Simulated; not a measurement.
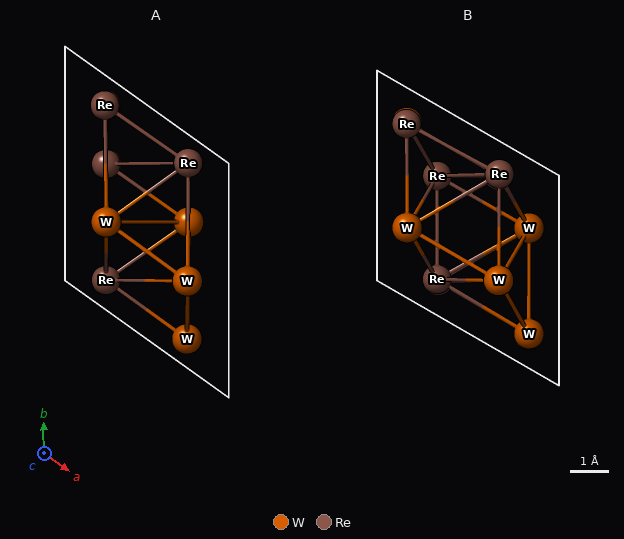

Two geometries of a crystal of ReW (a generated structure, set up in P1) (coarse preliminary run), drawn at one scale. One is the start of a relaxation, the other its converged end. Style: ball-and-stick. Shown: the cell of the calculation, along the c axis.

Level of theory: DFT r2SCAN, scalar-relativistic, plane waves, PAW. Set-up: plane-wave cutoff 500 eV; k-point mesh 3 × 3 × 2; occupations gaussian; smearing width 0.1 eV; mesh shifted by (0, 0, 0.5); no spin polarisation; cell and atoms relaxed; force threshold 0.04 eV/Å; at most 50 steps.

Q: Which of the two is the end point?

A: Structure A is the relaxed one. Case: elements placed on the hcp lattice with unlike neighbours. A W atom moves most relative to the cell: 0.40 Å along [−2 −1 0]. Largest moves by element: W 0.40 Å, Re 0.38 Å. The drawn cell changes as follows: a 5.642 → 5.406 Å (−4.2 %), b 5.642 → 6.288 Å (+11.5 %), c 9.027 → 8.875 Å (−1.7 %), γ 120.0° → 125.6°; the volume changes by −1.4 %. Among the contacts that change: Re–W 4.008 → 3.107 Å, Re–Re 3.964 → 3.083 Å, Re–W 3.959 → 3.106 Å, W–W 3.989 → 3.145 Å. New bonds form, among them: Re–W (3.92 → 3.14 Å), Re–W (3.94 → 3.14 Å), Re–W (3.97 → 3.15 Å), Re–W (3.99 → 3.15 Å). The space group (tolerance 0.01 Å) goes from P1 (No. 1) to C2 (No. 5). The energy falls by 309 meV per atom in 12 accepted moves (13 points after the start). Largest force component: 0.84 eV/Å at the start, 0.013 eV/Å at the end. The pressure goes from −2.05 to 0.05 GPa. The SCF was repeated once at an unchanged geometry on a basis and grid sized afresh for the cell, which shifted the energy by 0.2 meV per atom at most.

Limits of the set-up: the k-point mesh is coarse for a cell with partly filled bands.

The r2SCAN cell relaxation behind this (16 atoms in its input) took 6.1 min of wall time on 4 threads of Arm Neoverse V2, with a peak memory of 1.6 GiB. Launch command: `dft run input.yaml --threads 4 --pin off --max-ram 9216MiB --backend cpu --events-out ev --progress --plain --runs-dir out`. The host was shared with other jobs. The program was a development build.
